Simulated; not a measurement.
## Electronic structure of BF$_{2}$H$_{4}$NOSi in real space

```json
{"atom": "N", "x (Å)": "0.6421", "y (Å)": "-1.2400", "z (Å)": "0.7170"}
{"atom": "B", "x (Å)": "0.4670", "y (Å)": "0.0874", "z (Å)": "0.2975"}
{"atom": "O", "x (Å)": "1.3015", "y (Å)": "1.1113", "z (Å)": "0.6462"}
{"atom": "Si", "x (Å)": "-1.1096", "y (Å)": "0.5280", "z (Å)": "-0.8944"}
{"atom": "F", "x (Å)": "-0.6287", "y (Å)": "1.1491", "z (Å)": "-2.2835"}
{"atom": "F", "x (Å)": "-2.0608", "y (Å)": "1.6156", "z (Å)": "-0.2168"}
{"atom": "H", "x (Å)": "0.0146", "y (Å)": "-1.9774", "z (Å)": "0.4481"}
{"atom": "H", "x (Å)": "1.3936", "y (Å)": "-1.5576", "z (Å)": "1.3088"}
{"atom": "H", "x (Å)": "2.0391", "y (Å)": "0.8666", "z (Å)": "1.2123"}
{"atom": "H", "x (Å)": "-1.9757", "y (Å)": "-0.6343", "z (Å)": "-1.2322"}
```

Geometry: PBE0-D4/def2-TZVP.

All numbers below come from RKS PBE0-D4/def2-TZVPP.

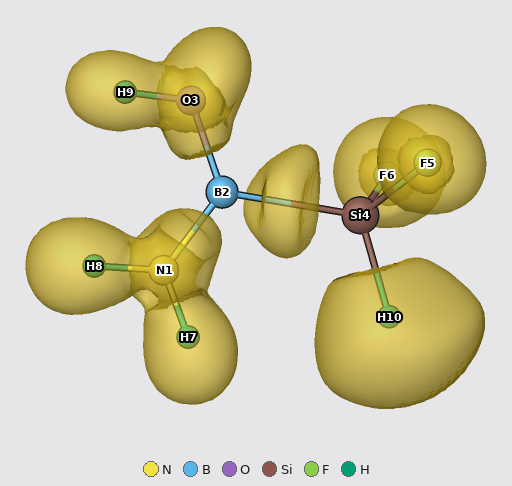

Figure 1. Isosurface of the ELF at 0.75 (yellow), seen at a tilt. Only the valence region is drawn (cores and ρ < 0.01 e/Å³ removed).

**Identify the bonds, lone pairs and shells in this picture.**

The ELF exceeds this value in one region between bonded B–Si atoms (shared pairs), one region around a hydrogen nucleus, two regions wrapped around F (its lone pairs, merged into a ring or cap), one joined region spread over several atoms (H, N), in which their bonds and any lone pairs are merged and one joined region spread over several atoms (H, O), in which their bonds and any lone pairs are merged. Profiles from the grid: B–O (1.37 Å): the ELF peaks at about 0.90 between the atoms, as expected for a polar covalent bond. B–N (1.40 Å): the ELF peaks at about 0.95 between the atoms, as expected for a short, strongly polar bond.

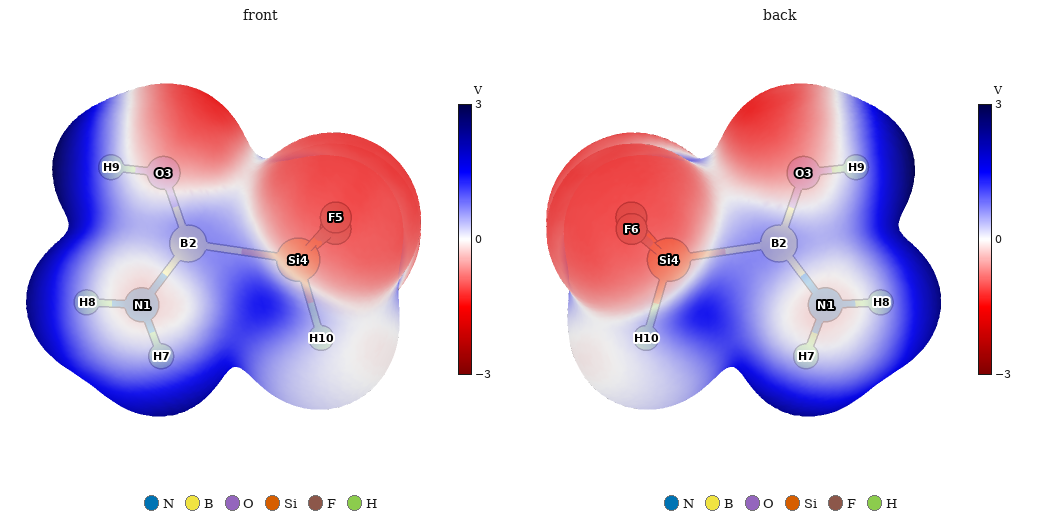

Figure 2. The electrostatic potential painted on the density surface at 0.002 e/bohr³, seen from the front and from behind; red is negative and blue positive.

**Where is the surface potential most negative and most positive?**

The most negative region (about −1.3 V, or −30 kcal/mol for a unit charge) lies over O3, the most positive (about +2.8 V, or +65 kcal/mol for a unit charge) over H9. O3 is a likely acceptor of a hydrogen bond.

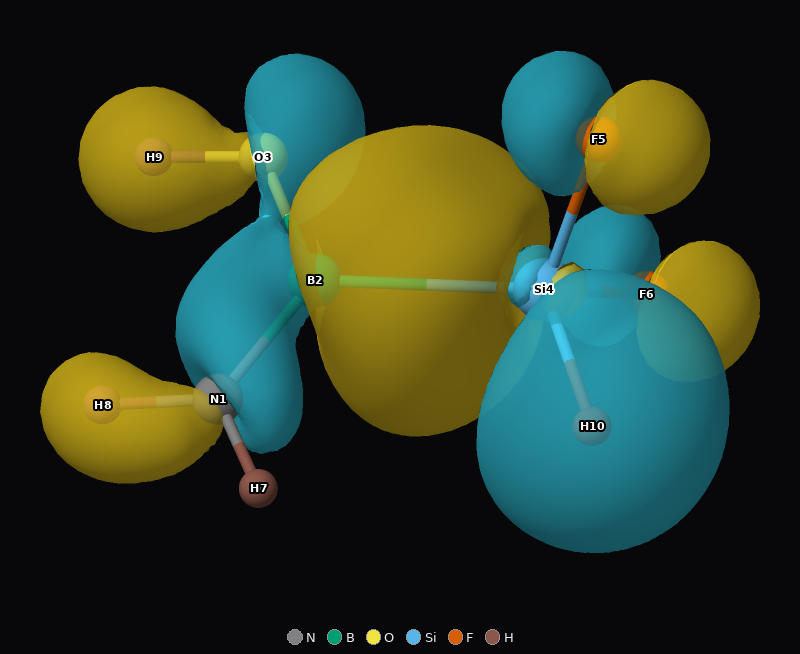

Figure 3. One frontier orbital at ±0.08 Å⁻³ᐟ² (yellow and cyan are the two phases), seen at a tilt.

**Which orbital is it: HOMO or LUMO?**

The HOMO, at −8.28 eV. Its weight (Hirshfeld) is mainly on Si4 (about 30 %), B2 (about 25 %), H10 (about 15 %), O3 (about 5 %), F5 (about 5 %) and F6 (about 5 %).

Time and hardware: the PBE0-D4/def2-TZVPP single point behind this (10 atoms in its input) needed 2 s of wall time on 4 threads of Intel Xeon 6975P-C. The command was `dft run in.yaml --threads 4 --pin off --events-out ev --progress --plain --max-ram 10444MiB`. The host was shared, and the program was a development build.
